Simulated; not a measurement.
Run report: AlC$_{64}$, nudged elastic band (part 1 of 4)

AlC$_{64}$ (defect cell, 65 atoms in the cell), computed with DFT, PBEsol, PAW, plane waves.

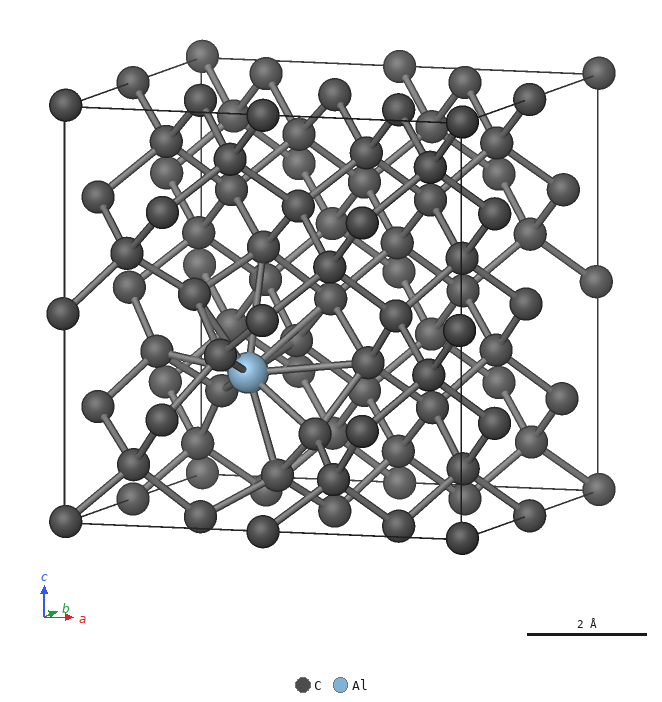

*The input geometry (ball-and-stick view of the cell of the calculation, seen slightly off an axis). An atom can appear more than once, as a periodic image.*

Input
```yaml
crystal:
  lattice:
    - [7.107606, 0.000000, 0.000000]
    - [0.000000, 7.107606, 0.000000]
    - [0.000000, 0.000000, 7.107606]
  atoms:
    - { symbol: C, position: [0.001989, 0.003393, 0.002901] }
    - { symbol: C, position: [0.996146, 0.000163, 0.502254] }
    - { symbol: C, position: [0.999747, 0.502340, 0.998375] }
    - { symbol: C, position: [0.989140, 0.506423, 0.506183] }
    - { symbol: C, position: [0.501442, 0.997404, 0.999402] }
    - { symbol: C, position: [0.501197, 0.992774, 0.507001] }
    - { symbol: C, position: [0.506736, 0.507276, 0.989476] }
    - { symbol: C, position: [0.498706, 0.500642, 0.499691], spin: 0.091 }
    - { symbol: C, position: [0.129339, 0.130460, 0.129773] }
    - { symbol: C, position: [0.116652, 0.118626, 0.638153] }
    - { symbol: C, position: [0.116666, 0.636236, 0.121143] }
    - { symbol: C, position: [0.122597, 0.626412, 0.628382] }
    - { symbol: C, position: [0.638146, 0.116715, 0.116079] }
    - { symbol: C, position: [0.625904, 0.124627, 0.624977] }
    - { symbol: C, position: [0.624937, 0.628940, 0.123507] }
    - { symbol: C, position: [0.623558, 0.624954, 0.624384] }
    - { symbol: C, position: [0.257266, 0.248473, 0.996092] }
    - { symbol: C, position: [0.251799, 0.220195, 0.533543], spin: 0.091 }
    - { symbol: C, position: [0.249085, 0.752344, 0.000949] }
    - { symbol: C, position: [0.247049, 0.754017, 0.506093] }
    - { symbol: C, position: [0.756687, 0.249203, 0.993490] }
    - { symbol: C, position: [0.749625, 0.250161, 0.498116] }
    - { symbol: C, position: [0.750407, 0.752507, 0.999889] }
    - { symbol: C, position: [0.745985, 0.751878, 0.499430] }
    - { symbol: C, position: [0.412484, 0.360891, 0.088766], spin: 0.091 }
    - { symbol: C, position: [0.374504, 0.369570, 0.634185], spin: 0.091 }
    - { symbol: C, position: [0.374549, 0.877194, 0.127701] }
    - { symbol: C, position: [0.374741, 0.872011, 0.631680] }
    - { symbol: C, position: [0.875072, 0.377547, 0.120971] }
    - { symbol: C, position: [0.872868, 0.376223, 0.626678] }
    - { symbol: C, position: [0.874400, 0.879194, 0.126471] }
    - { symbol: C, position: [0.872542, 0.875221, 0.626048] }
    - { symbol: C, position: [0.246826, 0.997846, 0.257129] }
    - { symbol: C, position: [0.248602, 0.995024, 0.756240] }
    - { symbol: C, position: [0.212527, 0.534132, 0.263384], spin: 0.091 }
    - { symbol: C, position: [0.248791, 0.500186, 0.751803] }
    - { symbol: C, position: [0.751200, 0.998982, 0.250068] }
    - { symbol: C, position: [0.750592, 0.000659, 0.750618] }
    - { symbol: C, position: [0.753054, 0.506694, 0.247734] }
    - { symbol: C, position: [0.750525, 0.500011, 0.747077] }
    - { symbol: C, position: [0.359615, 0.097419, 0.406084], spin: 0.091 }
    - { symbol: C, position: [0.376031, 0.120755, 0.874265] }
    - { symbol: C, position: [0.365939, 0.635257, 0.377966], spin: 0.091 }
    - { symbol: C, position: [0.374962, 0.627626, 0.874847] }
    - { symbol: C, position: [0.874831, 0.126918, 0.375513] }
    - { symbol: C, position: [0.878724, 0.126551, 0.874659] }
    - { symbol: C, position: [0.870460, 0.632005, 0.375920] }
    - { symbol: C, position: [0.874079, 0.626210, 0.874318] }
    - { symbol: C, position: [0.996079, 0.256110, 0.249227] }
    - { symbol: C, position: [0.998331, 0.250632, 0.753196] }
    - { symbol: C, position: [0.993604, 0.756587, 0.249643] }
    - { symbol: C, position: [0.998767, 0.751525, 0.752327] }
    - { symbol: C, position: [0.541236, 0.263278, 0.204589], spin: 0.091 }
    - { symbol: C, position: [0.503911, 0.248640, 0.752097] }
    - { symbol: C, position: [0.497218, 0.751512, 0.249955] }
    - { symbol: C, position: [0.498274, 0.748316, 0.750985] }
    - { symbol: C, position: [0.094625, 0.401736, 0.368995], spin: 0.091 }
    - { symbol: C, position: [0.127071, 0.376193, 0.877128] }
    - { symbol: C, position: [0.119570, 0.875466, 0.376985] }
    - { symbol: C, position: [0.125215, 0.875451, 0.879623] }
    - { symbol: C, position: [0.635342, 0.377652, 0.366051], spin: 0.091 }
    - { symbol: C, position: [0.631064, 0.377239, 0.869960] }
    - { symbol: C, position: [0.623651, 0.875606, 0.375986] }
    - { symbol: C, position: [0.625052, 0.874239, 0.874258] }
    - { symbol: Al, position: [0.345883, 0.339900, 0.334522], spin: 0.091 }
  symmetry: { detect: false }
kpoints:
  mp_grid: { grid: [1, 1, 1], shift: [0.25, 0.25, 0.25] }
hamiltonian:
  xc: pbesol
magnetization:
  spin_polarized: true
scf:
  occupations: { method: fermi_dirac, width: 0.01 }
neb:
  images: 5
  f_tol: 0.06
  max_iterations: 90
  relax_end_points: true
  final_atoms:
    - { symbol: C, position: [0.001989, 0.003393, 0.002901] }
    - { symbol: C, position: [0.996146, 0.000163, 0.502254] }
    - { symbol: C, position: [0.999747, 0.502340, 0.998375] }
    - { symbol: C, position: [0.989140, 0.506423, 0.506183] }
    - { symbol: C, position: [0.501442, 0.997404, 0.999402] }
    - { symbol: C, position: [0.501197, 0.992774, 0.507001] }
    - { symbol: C, position: [0.506736, 0.507276, 0.989476] }
    - { symbol: C, position: [0.498706, 0.500642, 0.499691], spin: 0.091 }
    - { symbol: C, position: [0.129339, 0.130460, 0.129773] }
    - { symbol: C, position: [0.116652, 0.118626, 0.638153] }
    - { symbol: C, position: [0.116666, 0.636236, 0.121143] }
    - { symbol: C, position: [0.122597, 0.626412, 0.628382] }
    - { symbol: C, position: [0.638146, 0.116715, 0.116079] }
    - { symbol: C, position: [0.625904, 0.124627, 0.624977] }
    - { symbol: C, position: [0.624937, 0.628940, 0.123507] }
    - { symbol: C, position: [0.623558, 0.624954, 0.624384] }
    - { symbol: C, position: [0.257266, 0.248473, 0.996092] }
    - { symbol: C, position: [0.251799, 0.220195, 0.533543], spin: 0.091 }
    - { symbol: C, position: [0.249085, 0.752344, 0.000949] }
    - { symbol: C, position: [0.247049, 0.754017, 0.506093] }
    - { symbol: C, position: [0.756687, 0.249203, 0.993490] }
    - { symbol: C, position: [0.749625, 0.250161, 0.498116] }
    - { symbol: C, position: [0.750407, 0.752507, 0.999889] }
    - { symbol: C, position: [0.745985, 0.751878, 0.499430] }
    - { symbol: C, position: [0.412484, 0.360891, 0.088766], spin: 0.091 }
    - { symbol: C, position: [0.374504, 0.369570, 0.634185], spin: 0.091 }
    - { symbol: C, position: [0.374549, 0.877194, 0.127701] }
    - { symbol: C, position: [0.374741, 0.872011, 0.631680] }
    - { symbol: C, position: [0.875072, 0.377547, 0.120971] }
    - { symbol: C, position: [0.872868, 0.376223, 0.626678] }
    - { symbol: C, position: [0.874400, 0.879194, 0.126471] }
    - { symbol: C, position: [0.872542, 0.875221, 0.626048] }
    - { symbol: C, position: [0.246826, 0.997846, 0.257129] }
    - { symbol: C, position: [0.248602, 0.995024, 0.756240] }
    - { symbol: C, position: [0.212527, 0.534132, 0.263384], spin: 0.091 }
    - { symbol: C, position: [0.248791, 0.500186, 0.751803] }
    - { symbol: C, position: [0.751200, 0.998982, 0.250068] }
    - { symbol: C, position: [0.750592, 0.000659, 0.750618] }
    - { symbol: C, position: [0.753054, 0.506694, 0.247734] }
    - { symbol: C, position: [0.750525, 0.500011, 0.747077] }
    - { symbol: C, position: [0.359615, 0.097419, 0.406084], spin: 0.091 }
    - { symbol: C, position: [0.376031, 0.120755, 0.874265] }
    - { symbol: C, position: [0.365939, 0.635257, 0.377966], spin: 0.091 }
    - { symbol: C, position: [0.374962, 0.627626, 0.874847] }
    - { symbol: C, position: [0.874831, 0.126918, 0.375513] }
    - { symbol: C, position: [0.878724, 0.126551, 0.874659] }
    - { symbol: C, position: [0.870460, 0.632005, 0.375920] }
    - { symbol: C, position: [0.874079, 0.626210, 0.874318] }
    - { symbol: C, position: [0.996079, 0.256110, 0.249227] }
    - { symbol: C, position: [0.998331, 0.250632, 0.753196] }
    - { symbol: C, position: [0.993604, 0.756587, 0.249643] }
    - { symbol: C, position: [0.998767, 0.751525, 0.752327] }
    - { symbol: C, position: [0.541236, 0.263278, 0.204589], spin: 0.091 }
    - { symbol: C, position: [0.503911, 0.248640, 0.752097] }
    - { symbol: C, position: [0.497218, 0.751512, 0.249955] }
    - { symbol: C, position: [0.498274, 0.748316, 0.750985] }
    - { symbol: C, position: [0.094625, 0.401736, 0.368995], spin: 0.091 }
    - { symbol: C, position: [0.127071, 0.376193, 0.877128] }
    - { symbol: C, position: [0.119570, 0.875466, 0.376985] }
    - { symbol: C, position: [0.125215, 0.875451, 0.879623] }
    - { symbol: C, position: [0.635342, 0.377652, 0.366051], spin: 0.091 }
    - { symbol: C, position: [0.631064, 0.377239, 0.869960] }
    - { symbol: C, position: [0.623651, 0.875606, 0.375986] }
    - { symbol: C, position: [0.625052, 0.874239, 0.874258] }
    - { symbol: Al, position: [0.470883, 0.464900, 0.209522], spin: 0.091 }
```

Launched with:
```bash
dft run in.yaml --threads 4 --pin off --max-ram 61750MiB --runs-dir r --events-out ev --progress --plain --backend cuda --devices 0, --max-vram 37GiB
```

What the program printed
```
Pseudopotentials: kind: paw
Functional definition: PBEsol
  exchange = pbesol_x
  correlation = pbesol_c
parallel-image band execution: 3 concurrent image workers
NEB image 0
Crystal: 65 atoms, lattice volume = 359.062 Å³
Basis set: ecut = 420 eV, 7075 PW (Γ), exchange–correlation on 96×96×96 points (8 copies of the dense FFT grid, shifted against one another)
Bands: 196, of which v1, the nominal top of the filled ones, is band 130 counted from 1 (129 counted from 0)
Symmetry: 1 space group operations
k-points: 1
Non-local potential: C, projectors of the file, l = 0: 2, l = 1: 2, l = 2: 1
Non-local potential: Al, projectors of the file, l = 0: 2, l = 1: 2, l = 2: 1
PAW form: soft (Blöchl's): semilocal exchange-correlation on the pseudo side does not see the compensation charge
PAW frozen core: C, regenerated for the run's functional, and the local potential with it (the file was generated under x = pbe(κ = 0.804, μ = 0.2195149727645171), c = pbe(β = 0.06672455060314922))
PAW frozen core: Al, regenerated for the run's functional, and the local potential with it (the file was generated under x = pbe(κ = 0.804, μ = 0.2195149727645171), c = pbe(β = 0.06672455060314922))
PAW one-centre angular grid: C, 110 points (default); XC on 64 Gauss nodes
PAW one-centre angular grid: Al, 110 points (default); XC on 64 Gauss nodes
Initial density: superposition of atomic densities (chi_scale 0.1, normalization cell, long waves kept (reshape's long-wave potential 0.13 eV rms))
Starting moments: Σ|m| = 1.001 μB on 11 of 65 sites
Initial wavefunctions: pseudopotential atomic-orbital guess
Functional: x = pbesol(κ = 0.804, μ = 0.12345679012345678), c = pbesol(β = 0.046)
SCF iter   1: F=—  HF=-16314.771834 eV  |F-HF|=—  |Δ(HF+E_count)|=         —  Δρ=7.47e-2 (↑7.47e-2 ↓7.34e-2)  dr2=6.47e1  dr2_m=6.48e-2  M=0.990 μB ∫|m|=1.015 μB  β_m=0.30  ethr=3.10e-3  ⟨swp⟩=7.0  Hψ=1751  notcnv=0  defer=46
preconditioner: auto → Resta (q_TF=auto, 2.584 Å⁻¹)  ε∞=4.3  [insulator: Δε(μ)=0.106 eV  Ē_g=17.268 eV  σ=0.010 eV  W_gap=0.99  n_scr=92 (ndim 8)  ℏωp=31.5 eV  f_vac=0.000  D(μ)=0.99/eV (n_scr^D=0)  ε∞_Penn≈4.3]
spin=Collinear: Resta preconditioning applied to the charge; magnetization (m = ρ↑ − ρ↓) channel mixes plain (no charge-response kernel on spin).
SCF iter   2: F=—  HF=-16304.351123 eV  |F-HF|=—  |Δ(HF+E_count)|=    1.04e1  Δρ=5.32e-2 (↑5.32e-2 ↓5.27e-2)  dr2=3.22e1  dr2_m=4.32e-2  M=1.000 μB ∫|m|=1.028 μB  β_m=0.30  ethr=3.10e-3  ⟨swp⟩=4.0  Hψ=724  notcnv=0  defer=122
SCF iter   3: F=—  HF=-16293.292352 eV  |F-HF|=—  |Δ(HF+E_count)|=    1.11e1  Δρ=1.07e-2 (↑1.07e-2 ↓1.04e-2)  dr2=1.37e0  dr2_m=2.92e-2  M=1.000 μB ∫|m|=1.027 μB  β_m=0.30  ethr=3.10e-3  ⟨swp⟩=3.0  Hψ=732  notcnv=0  defer=122
SCF iter   4: F=—  HF=-16293.084850 eV  |F-HF|=—  |Δ(HF+E_count)|=   2.08e-1  Δρ=4.67e-3 (↑4.13e-3 ↓4.67e-3)  dr2=1.39e-1  dr2_m=1.19e-2  M=1.000 μB ∫|m|=1.038 μB  β_m=0.30  ethr=5.28e-4  ⟨swp⟩=3.5  Hψ=544  notcnv=0  defer=122
SCF iter   5: F=—  HF=-16293.118135 eV  |F-HF|=—  |Δ(HF+E_count)|=   3.33e-2  Δρ=2.88e-3 (↑2.63e-3 ↓2.88e-3)  dr2=2.97e-2  dr2_m=7.36e-3  M=1.000 μB ∫|m|=1.043 μB  β_m=0.30  ethr=5.36e-5  ⟨swp⟩=4.0  Hψ=542  notcnv=0  defer=122
SCF iter   6: F=—  HF=-16293.145951 eV  |F-HF|=—  |Δ(HF+E_count)|=   2.78e-2  Δρ=1.65e-3 (↑1.65e-3 ↓1.48e-3)  dr2=5.85e-3  dr2_m=5.12e-3  M=1.000 μB ∫|m|=1.049 μB  β_m=0.30  ethr=1.15e-5  ⟨swp⟩=4.0  Hψ=610  notcnv=0  defer=122
Mixer restart at iter 6: flushing history
spin-set hold released at iteration 6 (site moments contracting): the magnetisation degrees of freedom join the quasi-Newton model from the next iteration; the mixer history was flushed
SCF iter   7: F=—  HF=-16293.149423 eV  |F-HF|=—  |Δ(HF+E_count)|=   3.47e-3  Δρ=1.24e-3 (↑1.24e-3 ↓1.12e-3)  dr2=2.99e-3  dr2_m=2.97e-3  M=1.000 μB ∫|m|=1.055 μB  β_m=0.65  ethr=2.26e-6  ⟨swp⟩=1.5  Hψ=277  notcnv=0  defer=122
SCF iter   8: F=—  HF=-16293.154563 eV  |F-HF|=—  |Δ(HF+E_count)|=   5.14e-3  Δρ=1.52e-4 (↑1.52e-4 ↓1.31e-4)  dr2=5.88e-5  dr2_m=5.14e-5  M=1.000 μB ∫|m|=1.074 μB  β_m=0.75  ethr=1.15e-6  ⟨swp⟩=2.5  Hψ=542  notcnv=0  defer=122
SCF iter   9: F=—  HF=-16293.157704 eV  |F-HF|=—  |Δ(HF+E_count)|=   3.14e-3  Δρ=4.41e-5 (↑4.41e-5 ↓3.85e-5)  dr2=7.96e-6  dr2_m=3.80e-6  M=1.000 μB ∫|m|=1.077 μB  β_m=0.84  ethr=2.27e-8  ⟨swp⟩=2.5  Hψ=652  notcnv=0  defer=122
SCF iter  10: F=—  HF=-16293.157708 eV  |F-HF|=—  |Δ(HF+E_count)|=   4.40e-6  Δρ=4.05e-5 (↑1.55e-5 ↓4.05e-5)  dr2=9.87e-6  dr2_m=1.72e-6  M=1.000 μB ∫|m|=1.077 μB  β_m=0.78  ethr=3.07e-9  ⟨swp⟩=2.5  Hψ=529  notcnv=0  defer=122
SCF iter  11: F=—  HF=-16293.157708 eV  |F-HF|=—  |Δ(HF+E_count)|=   2.33e-7  Δρ=1.33e-5 (↑1.33e-5 ↓6.60e-6)  dr2=4.81e-7  dr2_m=2.87e-7  M=1.000 μB ∫|m|=1.077 μB  β_m=0.86  ethr=3.07e-9  ⟨swp⟩=2.5  Hψ=478  notcnv=0  defer=122
SCF iter  12: F=—  HF=-16293.157709 eV  |F-HF|=—  |Δ(HF+E_count)|=   3.95e-7  Δρ=1.10e-5 (↑4.14e-6 ↓1.10e-5)  dr2=5.26e-7  dr2_m=1.51e-7  M=1.000 μB ∫|m|=1.078 μB  β_m=0.93  ethr=3.86e-11  ⟨swp⟩=4.0  Hψ=1001  notcnv=0
SCF iter  13: F=—  HF=-16293.157709 eV  |F-HF|=—  |Δ(HF+E_count)|=   7.69e-8  Δρ=5.33e-6 (↑1.88e-6 ↓5.33e-6)  dr2=1.30e-7  dr2_m=3.44e-8  M=1.000 μB ∫|m|=1.078 μB  β_m=0.96  ethr=1.86e-10  ⟨swp⟩=2.5  Hψ=513  notcnv=0  defer=122
iter 14 did not close the SCF: its close was put off for a magnetic moment that had not settled (scf_convergence_deferred on its scf_iter line)
SCF iter  14: F=-16293.157709 eV  HF=-16293.157709 eV  |F-HF|=6.20e-9  |Δ(HF+E_count)|=   2.36e-8  Δρ=1.50e-6 (↑5.67e-7 ↓1.50e-6)  dr2=1.02e-8  dr2_m=2.54e-9  M=1.000 μB ∫|m|=1.078 μB  β_m=0.89  ethr=3.86e-11  ⟨swp⟩=3.5  Hψ=903  notcnv=0
SCF iter  15: F=-16293.157709 eV  HF=-16293.157709 eV  |F-HF|=8.55e-11  |Δ(HF+E_count)|=   3.13e-9  Δρ=1.59e-7 (↑9.25e-8 ↓1.59e-7)  dr2=1.46e-10  dr2_m=3.36e-11  M=1.000 μB ∫|m|=1.078 μB  ethr=3.94e-12  ⟨swp⟩=1.0  Hψ=863  notcnv=0
SCF 1 converged in 15 iterations: F = -16293.157709 eV  dr2 = 1.46e-10
  greatest PAW one-centre occupation: 0.678 electrons in one spin orbital (limit 2), on the C atom at site 52 (counted from 0), in its partial waves of l = 0
NSCF: frozen V_eff on 1 k-points
NEB image 6
SCF iter   1: F=—  HF=-16301.262465 eV  |F-HF|=—  |Δ(HF+E_count)|=         —  Δρ=7.98e-2 (↑7.96e-2 ↓7.98e-2)  dr2=8.18e1  dr2_m=2.01e-1  M=0.985 μB ∫|m|=1.017 μB  β_m=0.30  ethr=3.10e-3  ⟨swp⟩=6.0  Hψ=1823  notcnv=0  defer=55
preconditioner: auto → Resta (q_TF=auto, 2.584 Å⁻¹)  ε∞=4.3  [insulator: Δε(μ)=0.098 eV  Ē_g=17.279 eV  σ=0.010 eV  W_gap=0.99  n_scr=92 (ndim 8)  ℏωp=31.5 eV  f_vac=0.000  D(μ)=1.46/eV (n_scr^D=0)  ε∞_Penn≈4.3]
spin=Collinear: Resta preconditioning applied to the charge; magnetization (m = ρ↑ − ρ↓) channel mixes plain (no charge-response kernel on spin).
SCF iter   2: F=—  HF=-16287.159803 eV  |F-HF|=—  |Δ(HF+E_count)|=    1.41e1  Δρ=5.55e-2 (↑5.55e-2 ↓5.52e-2)  dr2=3.71e1  dr2_m=8.15e-2  M=1.000 μB ∫|m|=1.036 μB  β_m=0.30  ethr=3.10e-3  ⟨swp⟩=3.0  Hψ=728  notcnv=0  defer=124
Mixer restart at iter 6: flushing history
spin-set hold released at iteration 6 (site moments contracting): the magnetisation degrees of freedom join the quasi-Newton model from the next iteration; the mixer history was flushed
NSCF: frozen V_eff on 1 k-points
NEB end point (image 0): max|allowed force component| = 2.855e-2 eV/Å (the criterion of neb.relax_end_points is 1.200e-2)
NEB end point (image 6): max|allowed force component| = 4.715e1 eV/Å (the criterion of neb.relax_end_points is 1.200e-2)
NEB image 0, for its relaxation
Initial density: handed on by an earlier stage of this run
Starting moments: Σ|m| = 1.001 μB on 11 of 65 sites; this step starts from the density that it was given
Initial wavefunctions: those handed on with the density
preconditioner: auto → Resta (q_TF=auto, 2.584 Å⁻¹)  ε∞=4.4  [insulator: Δε(μ)=0.371 eV  Ē_g=17.050 eV  σ=0.010 eV  W_gap=1.00  n_scr=92 (ndim 8)  ℏωp=31.5 eV  f_vac=0.000  D(μ)=0.00/eV (n_scr^D=0)  ε∞_Penn≈4.4]
spin=Collinear: Resta preconditioning applied to the charge; magnetization (m = ρ↑ − ρ↓) channel mixes plain (no charge-response kernel on spin).
NEB image 0, for its relaxation
spin=Collinear: Resta preconditioning applied to the charge; magnetization (m = ρ↑ − ρ↓) channel mixes plain (no charge-response kernel on spin).
NEB image 0, for its relaxation
spin=Collinear: Resta preconditioning applied to the charge; magnetization (m = ρ↑ − ρ↓) channel mixes plain (no charge-response kernel on spin).
NEB image 0, for its relaxation
preconditioner: auto → Resta (q_TF=auto, 2.584 Å⁻¹)  ε∞=4.4  [insulator: Δε(μ)=0.372 eV  Ē_g=17.050 eV  σ=0.010 eV  W_gap=1.00  n_scr=92 (ndim 8)  ℏωp=31.5 eV  f_vac=0.000  D(μ)=0.00/eV (n_scr^D=0)  ε∞_Penn≈4.4]
spin=Collinear: Resta preconditioning applied to the charge; magnetization (m = ρ↑ − ρ↓) channel mixes plain (no charge-response kernel on spin).
```

The PBEsol path search behind this (65 atoms in its input) took 4.3 min of wall time on one NVIDIA H100 GPU, with 4 threads of AMD EPYC 7R13. The host was shared, and the program was a development build.
